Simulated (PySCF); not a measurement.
# Frequency calculation of C$_{2}$H$_{2}$O

C$_{2}$H$_{2}$O, SMILES C#CO, computed with B1LYP/pc-1, RKS, dispersion D3(BJ) (PySCF 2.14.0).

The geometry was optimised with B1LYP/pc-1 symmetrised.

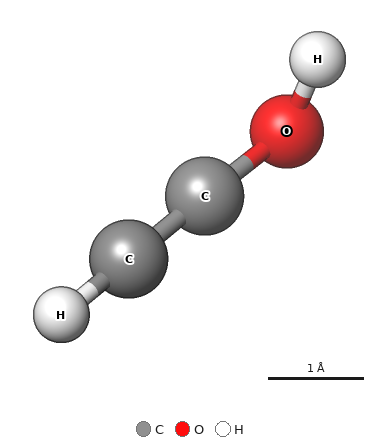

The structure (ball-and-stick view, seen at an oblique angle).

### Input file (input.py)
```python
import numpy
from pyscf import gto, dft, symm
from pyscf.hessian import thermo

mol = gto.M(
    atom='''
C     -1.159308     0.110192    -0.671948
C     -0.119204     0.013262    -0.074957
O      0.980914    -0.114253     0.630707
H     -2.081036     0.196911    -1.203277
H      1.745492     0.145583     0.091999
''',
    spin=0,
    max_memory=1860,
    verbose=3,
    charge=0,
    basis='pc-1',
)

myscf = dft.RKS(mol, xc='b1lyp')
myscf = myscf.density_fit(auxbasis='def2-universal-jkfit')
myscf.disp = 'd3bj'
myscf.kernel()

e_tot = myscf.e_tot
print('E(%s) = %.9f' % ('B1LYP', e_tot))
hess = myscf.Hessian().kernel()
modes = thermo.harmonic_analysis(mol, hess)
print('frequencies (1/cm)', numpy.round(modes['freq_wavenumber'], 1))
symm.geom.TOLERANCE = 1e-3  # for the symmetry number
th = thermo.thermo(myscf, modes['freq_au'], 298.15, 101325)
thermo.dump_thermo(mol, th)
```

Launched with:
```bash
OMP_NUM_THREADS=1 python input.py
```

### Log
```
converged SCF energy = -152.454095685328
E(B1LYP) = -152.454095685

WARN: DFTD3 does not support analytical Hessian, using finite difference

WARN: Mole.unit (angstrom) is changed to Bohr

frequencies (1/cm) [ 388.9  430.8  558.   658.8 1092.4 1253.8 2301.2 3507.3 3756.5]
temperature 298.1500 [K]
pressure 101325.00 [Pa]
Rotational constants [GHz] 661.42287 9.69645 9.55635
Symmetry number 1
Zero-point energy (ZPE) 0.03178 [Eh]   83426.364 [J/mol]
                           tot       elec      trans        rot        vib
Entropy [J/mol/K]       247.609      0.000    155.372     80.336     11.901
Cv [J/mol/K]             47.502      0.000     12.472     12.472     22.559
Cp [J/mol/K]             55.817      0.000     20.786     12.472     22.559
Internal energy [J/mol]                      3718.434   3718.434  85934.021
Internal energy [Eh]   -152.41853  -152.45410
Enthalpy [J/mol]                             6197.391   3718.434  85934.021
Enthalpy [Eh]          -152.41759
Gibbs free energy [J/mol]                  -40126.730 -20233.608  82385.614
Gibbs free energy [Eh] -152.44571
```

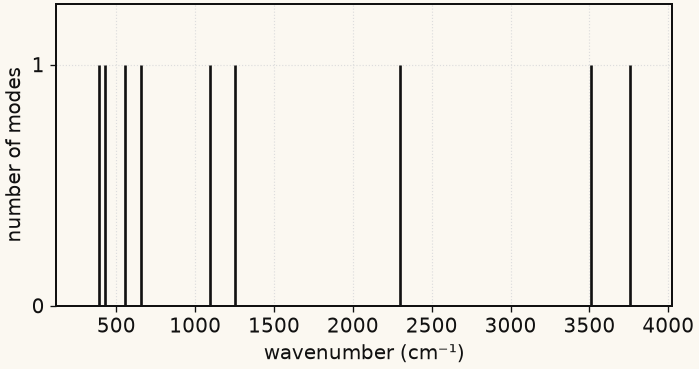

Harmonic vibrational wavenumbers from the force constants; neighbouring modes closer than 15 cm⁻¹ are counted in one stick. 9 modes from 389 to 3757 cm⁻¹, none imaginary.

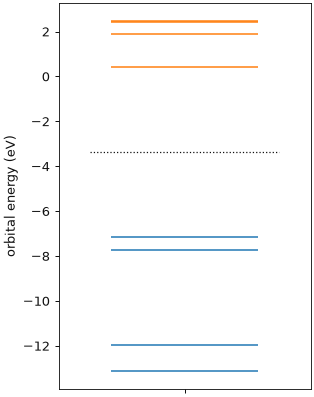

Orbital energies near the frontier; the dotted line parts filled from empty levels, and levels within 0.02 eV of each other stand side by side. Highest filled −7.16 eV, lowest empty 0.41 eV, 7.57 eV apart.

### Results in brief

| quantity | value |
| --- | --- |
| outcome | converged |
| total energy | −152.454096 hartree |
| dispersion energy | −0.003503 hartree |
| basis functions | 52 |
| HOMO | −7.16 eV |
| LUMO | 0.41 eV |
| zero-point energy | 0.031775 hartree |
| dipole moment | 1.82 D |
| wavenumbers, lowest and highest | 389 and 3757 cm⁻¹ |
| hardware | 1 thread of Arm Neoverse V2, 24 GiB of memory available, shared host |
| wall time | 21 s |
| peak memory | 0.69 GiB |
